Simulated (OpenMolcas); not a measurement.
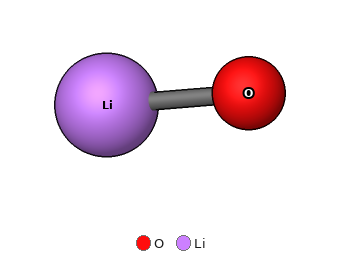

The molecule at the reference distance of 1.676 Å.

# Relativistic diatomic calculation: OLi (part 1 of 2)

- system: OLi.
- method: SA-CASSCF(5,7)/XMS-CASPT2 + RASSI spin-orbit (X2C scalar, AMFI), ANO-RCC-VTZP (OpenMolcas)

## Input
```
&GATEWAY
Coord
2
angstrom
O 0.0 0.0 0.0
Li 0.0 0.0 1.6760
Basis=ANO-RCC-VTZP
Group=XY
RX2C
AMFI
ANGMom
0.0 0.0 0.0
RICD
&SEWARD
&GUESSORB
&RASSCF
FileOrb=$CurrDir/o41.orb
Symmetry=1
Spin=4
nActEl=5 0 0
Inactive=3 0
RAS2=3 4
CIRoot=6 6 1
Linear
Iterations=120 100
OrbListing=Nothing
PRWF=0.15
>>COPY $Project.RasOrb $CurrDir/o41.orb
>>COPY $Project.rasscf.h5 $CurrDir/r41.h5
&CASPT2
XMultistate=all
Imaginary=0.2
IPEA=0.25
MaxIter=40
>>COPY $Project.JobMix JOB001
&RASSCF
FileOrb=$CurrDir/o42.orb
Symmetry=2
Spin=4
nActEl=5 0 0
Inactive=3 0
RAS2=3 4
CIRoot=6 6 1
Linear
Iterations=120 100
OrbListing=Nothing
PRWF=0.15
>>COPY $Project.RasOrb $CurrDir/o42.orb
>>COPY $Project.rasscf.h5 $CurrDir/r42.h5
&CASPT2
XMultistate=all
Imaginary=0.2
IPEA=0.25
MaxIter=40
>>COPY $Project.JobMix JOB002
&RASSI
Nr of JobIphs=2 6 6
1 2 3 4 5 6
1 2 3 4 5 6
SpinOrbit
EJob
Omega
MEES
MESO
Properties=4
'AngMom' 3 'Mltpl  1' 1 'Mltpl  1' 2 'Mltpl  1' 3
Thrs=1.0d-4
>>COPY $Project.rassi.h5 $CurrDir/so.h5
```

The first orbital files come from an earlier step.

Launched with:
```bash
pymolcas m.inp (one call a module block, same work directory)
```

## Log (extracts)
```
++    Wave function specifications:
      Number of closed shell electrons           6
      Number of electrons in active shells       5
      Number of inactive orbitals                3
      Number of active orbitals                  7
      Number of secondary orbitals              50
      Spin quantum number                      1.5
      State symmetry                             1
++    Orbital specifications:
      Symmetry species                           1   2
                                                 a   b
      Frozen orbitals                            0   0
      Inactive orbitals                          3   0
      Active orbitals                            3   4
      RAS2 orbitals                              3   4
      Secondary orbitals                        26  24
      Number of basis functions                 32  28
      printout of CI-coefficients larger than  0.15 for root  1
      energy=     -82.274968
      conf/sym  111 2222     Coeff  Weight
             2  2u0 uu00   0.82425 0.67938
             8  20u uu00   0.56467 0.31885
      printout of CI-coefficients larger than  0.15 for root  2
      energy=     -82.201812
      conf/sym  111 2222     Coeff  Weight
            53  u00 2uu0  -0.70692 0.49974
            79  u00 u20u  -0.70692 0.49974
      printout of CI-coefficients larger than  0.15 for root  3
      energy=     -82.197683
      conf/sym  111 2222     Coeff  Weight
            53  u00 2uu0  -0.22417 0.05025
            54  u00 2u0u  -0.67054 0.44962
            77  u00 u2u0  -0.67054 0.44962
            79  u00 u20u   0.22417 0.05025
      printout of CI-coefficients larger than  0.15 for root  4
      energy=     -82.197683
      conf/sym  111 2222     Coeff  Weight
            53  u00 2uu0  -0.67054 0.44962
            54  u00 2u0u   0.22417 0.05025
            77  u00 u2u0   0.22417 0.05025
            79  u00 u20u   0.67054 0.44962
      printout of CI-coefficients larger than  0.15 for root  5
      energy=     -82.193983
      conf/sym  111 2222     Coeff  Weight
            54  u00 2u0u  -0.69757 0.48660
            77  u00 u2u0   0.69757 0.48660
      printout of CI-coefficients larger than  0.15 for root  6
      energy=     -82.190613
      conf/sym  111 2222     Coeff  Weight
             2  2u0 uu00  -0.56292 0.31688
             8  20u uu00   0.81140 0.65836
      Natural orbitals and occupation numbers for root  1
      sym 1:   1.998508   0.998559   0.000084
      sym 2:   1.000640   1.000640   0.000784   0.000784
      Natural orbitals and occupation numbers for root  2
      sym 1:   0.999999   0.000019   0.000011
      sym 2:   1.499882   1.499882   0.500104   0.500104
      Natural orbitals and occupation numbers for root  3
      sym 1:   1.000000   0.000020   0.000013
      sym 2:   1.499875   1.499875   0.500109   0.500109
      Natural orbitals and occupation numbers for root  4
      sym 1:   1.000000   0.000020   0.000013
      sym 2:   1.499875   1.499875   0.500109   0.500109
      Natural orbitals and occupation numbers for root  5
      sym 1:   1.025816   0.000859   0.025966
      sym 2:   1.486603   1.486603   0.487076   0.487076
      Natural orbitals and occupation numbers for root  6
      sym 1:   1.975330   0.000079   0.975422
      sym 2:   1.012255   1.012255   0.012330   0.012330
      RASSCF energy for state  6                    -82.19061272
::    RASSCF root number  1 Total energy:    -82.27496755
::    RASSCF root number  2 Total energy:    -82.20181242
::    RASSCF root number  3 Total energy:    -82.19768288
::    RASSCF root number  4 Total energy:    -82.19768288
::    RASSCF root number  5 Total energy:    -82.19398295
::    RASSCF root number  6 Total energy:    -82.19061272
      Von Neumann Entropy (Root   1) =  1.51060
++    Wave function specifications:
      Number of closed shell electrons           2
      Number of electrons in active shells       5
      Number of inactive orbitals                1
      Number of active orbitals                  7
      Number of secondary orbitals              50
      Spin quantum number                      1.5
      State symmetry                             1
      Number of CSFs                           112
      Number of CASSCF root(s) available         6
      CASPT2 state passed to geometry opt.       6
      A file JOBMIX will be created
      This is a MULTI-STATE CASSCF reference
      Number of CI roots used                    6
      These are:                                 1   2   3   4   5   6
      Off-diagonal elements of Heff are computed
  FINAL CASPT2 RESULT:
      Reference energy:         -82.2749675485
      E2 (Non-variational):      -0.1624555106
      Shift correction:          -0.0005668043
      E2 (Variational):          -0.1630223149
      Total energy:             -82.4379898635
      Reference weight:           0.96219
  FINAL CASPT2 RESULT:
      Reference energy:         -82.2018124208
      E2 (Non-variational):      -0.1614767552
      Shift correction:          -0.0006045657
      E2 (Variational):          -0.1620813209
      Total energy:             -82.3638937417
      Reference weight:           0.96225
  FINAL CASPT2 RESULT:
      Reference energy:         -82.1976828758
      E2 (Non-variational):      -0.1609745414
      Shift correction:          -0.0005410194
      E2 (Variational):          -0.1615155608
      Total energy:             -82.3591984366
      Reference weight:           0.96303
  FINAL CASPT2 RESULT:
      Reference energy:         -82.1976828758
      E2 (Non-variational):      -0.1607306146
      Shift correction:          -0.0005380262
      E2 (Variational):          -0.1612686409
      Total energy:             -82.3589515167
      Reference weight:           0.96316
  FINAL CASPT2 RESULT:
      Reference energy:         -82.1939829485
      E2 (Non-variational):      -0.1595540938
      Shift correction:          -0.0005531292
      E2 (Variational):          -0.1601072230
      Total energy:             -82.3540901715
      Reference weight:           0.96390
  FINAL CASPT2 RESULT:
      Reference energy:         -82.1906127155
      E2 (Non-variational):      -0.1637676368
      Shift correction:          -0.0005786684
      E2 (Variational):          -0.1643463052
      Total energy:             -82.3549590208
      Reference weight:           0.96158
       Total XMS-CASPT2 energies:
::    XMS-CASPT2 Root  1     Total energy:    -82.43792558
::    XMS-CASPT2 Root  2     Total energy:    -82.36389376
::    XMS-CASPT2 Root  3     Total energy:    -82.35929360
::    XMS-CASPT2 Root  4     Total energy:    -82.35885635
::    XMS-CASPT2 Root  5     Total energy:    -82.35545316
::    XMS-CASPT2 Root  6     Total energy:    -82.35366029
++    Wave function specifications:
      Number of closed shell electrons           6
      Number of electrons in active shells       5
      Number of inactive orbitals                3
      Number of active orbitals                  7
      Number of secondary orbitals              50
      Spin quantum number                      1.5
      State symmetry                             2
      printout of CI-coefficients larger than  0.15 for root  1
      energy=     -82.258726
      conf/sym  111 2222     Coeff  Weight
            56  uu0 u200  -0.80862 0.65386
            65  u0u u200  -0.56294 0.31690
      printout of CI-coefficients larger than  0.15 for root  2
      energy=     -82.258726
      conf/sym  111 2222     Coeff  Weight
            13  uu0 2u00   0.80862 0.65386
            16  u0u 2u00   0.56294 0.31690
      printout of CI-coefficients larger than  0.15 for root  3
      energy=     -82.215778
      conf/sym  111 2222     Coeff  Weight
            23  200 uu0u   0.99739 0.99479
      printout of CI-coefficients larger than  0.15 for root  4
      energy=     -82.215778
      conf/sym  111 2222     Coeff  Weight
            22  200 uuu0   0.99739 0.99479
      printout of CI-coefficients larger than  0.15 for root  5
      energy=     -82.172404
      conf/sym  111 2222     Coeff  Weight
            16  u0u 2u00  -0.19806 0.03923
            56  uu0 u200   0.55421 0.30715
            65  u0u u200  -0.79598 0.63359
      printout of CI-coefficients larger than  0.15 for root  6
      energy=     -82.172404
      conf/sym  111 2222     Coeff  Weight
            13  uu0 2u00  -0.55421 0.30715
            16  u0u 2u00   0.79598 0.63359
            65  u0u u200  -0.19806 0.03923
      Natural orbitals and occupation numbers for root  1
      sym 1:   1.002411   0.997448   0.000151
      sym 2:   0.999971   1.997178   0.000100   0.002741
      Natural orbitals and occupation numbers for root  2
      sym 1:   1.002411   0.997448   0.000151
      sym 2:   1.997178   0.999971   0.002741   0.000100
      Natural orbitals and occupation numbers for root  3
      sym 1:   1.997533   0.002376   0.000049
      sym 2:   1.000025   1.002347   0.000032   0.997638
      Natural orbitals and occupation numbers for root  4
      sym 1:   1.997533   0.002376   0.000049
      sym 2:   1.002347   1.000025   0.997638   0.000032
      Natural orbitals and occupation numbers for root  5
      sym 1:   1.000050   0.000145   0.999810
      sym 2:   0.999977   1.999356   0.000107   0.000555
      Natural orbitals and occupation numbers for root  6
      sym 1:   1.000050   0.000145   0.999810
      sym 2:   1.999356   0.999977   0.000555   0.000107
      RASSCF energy for state  6                    -82.17240435
::    RASSCF root number  1 Total energy:    -82.25872574
::    RASSCF root number  2 Total energy:    -82.25872574
::    RASSCF root number  3 Total energy:    -82.21577794
::    RASSCF root number  4 Total energy:    -82.21577794
::    RASSCF root number  5 Total energy:    -82.17240435
::    RASSCF root number  6 Total energy:    -82.17240435
      Von Neumann Entropy (Root   1) =  1.51685
++    Wave function specifications:
      Number of closed shell electrons           2
      Number of electrons in active shells       5
      Number of inactive orbitals                1
      Number of active orbitals                  7
      Number of secondary orbitals              50
      Spin quantum number                      1.5
      State symmetry                             2
      Number of CSFs                           112
      Number of CASSCF root(s) available         6
      CASPT2 state passed to geometry opt.       6
      A file JOBMIX will be created
      This is a MULTI-STATE CASSCF reference
      Number of CI roots used                    6
      These are:                                 1   2   3   4   5   6
      Off-diagonal elements of Heff are computed
  FINAL CASPT2 RESULT:
      Reference energy:         -82.2587257393
      E2 (Non-variational):      -0.1629536739
      Shift correction:          -0.0005937074
      E2 (Variational):          -0.1635473814
      Total energy:             -82.4222731207
      Reference weight:           0.96161
  FINAL CASPT2 RESULT:
      Reference energy:         -82.2587257392
      E2 (Non-variational):      -0.1629536750
      Shift correction:          -0.0005937075
      E2 (Variational):          -0.1635473825
      Total energy:             -82.4222731217
      Reference weight:           0.96161
  FINAL CASPT2 RESULT:
      Reference energy:         -82.2157779380
      E2 (Non-variational):      -0.1620414982
      Shift correction:          -0.0005649986
      E2 (Variational):          -0.1626064968
      Total energy:             -82.3783844348
      Reference weight:           0.96246
  FINAL CASPT2 RESULT:
      Reference energy:         -82.2157779380
      E2 (Non-variational):      -0.1620414983
      Shift correction:          -0.0005649987
      E2 (Variational):          -0.1626064970
      Total energy:             -82.3783844350
      Reference weight:           0.96246
  FINAL CASPT2 RESULT:
      Reference energy:         -82.1724043531
      E2 (Non-variational):      -0.1646042092
      Shift correction:          -0.0006246936
      E2 (Variational):          -0.1652289027
      Total energy:             -82.3376332559
      Reference weight:           0.96070
  FINAL CASPT2 RESULT:
      Reference energy:         -82.1724043531
      E2 (Non-variational):      -0.1646042173
      Shift correction:          -0.0006246942
      E2 (Variational):          -0.1652289116
      Total energy:             -82.3376332647
      Reference weight:           0.96070
       Total XMS-CASPT2 energies:
::    XMS-CASPT2 Root  1     Total energy:    -82.42221955
::    XMS-CASPT2 Root  2     Total energy:    -82.42221955
::    XMS-CASPT2 Root  3     Total energy:    -82.37834381
::    XMS-CASPT2 Root  4     Total energy:    -82.37834381
::    XMS-CASPT2 Root  5     Total energy:    -82.33772746
::    XMS-CASPT2 Root  6     Total energy:    -82.33772745
  SPIN-FREE ENERGIES:
  (Shifted by EMIN (a.u.) =        -82.4379255820)
 SF State       Relative EMIN(au)   Rel lowest level(eV)    D:o, cm**(-1)      Abs_M
     1             0.0000000000        0.0000000000              0.0000         0.0
     7             0.0157060327        0.4273829234           3447.0757         1.0
     8             0.0157060333        0.4273829384           3447.0759         1.0
     9             0.0595817694        1.6213025398          13076.6869         1.0
    10             0.0595817694        1.6213025398          13076.6869         1.0
     2             0.0740318212        2.0145084819          16248.1067         0.0
     3             0.0786319781        2.1396851275          17257.7244         2.0
     4             0.0790692325        2.1515834253          17353.6907         2.0
     5             0.0824724177        2.2441888135          18100.6035         0.0
     6             0.0842652915        2.2929753938          18494.0938         0.0
    11             0.1001981223        2.7265298066          21990.9460         1.0
    12             0.1001981317        2.7265300636          21990.9480         1.0
```

(Continued in part 2.) Outcome of the run: converged; components of a degenerate state are split by 96 cm⁻¹.

Time and hardware: the OpenMolcas run behind this (2 atoms in its input) needed 9.2 s of wall time on one thread of Intel Xeon 6975P-C (Granite Rapids). The host was shared with other jobs, which can slow a run.
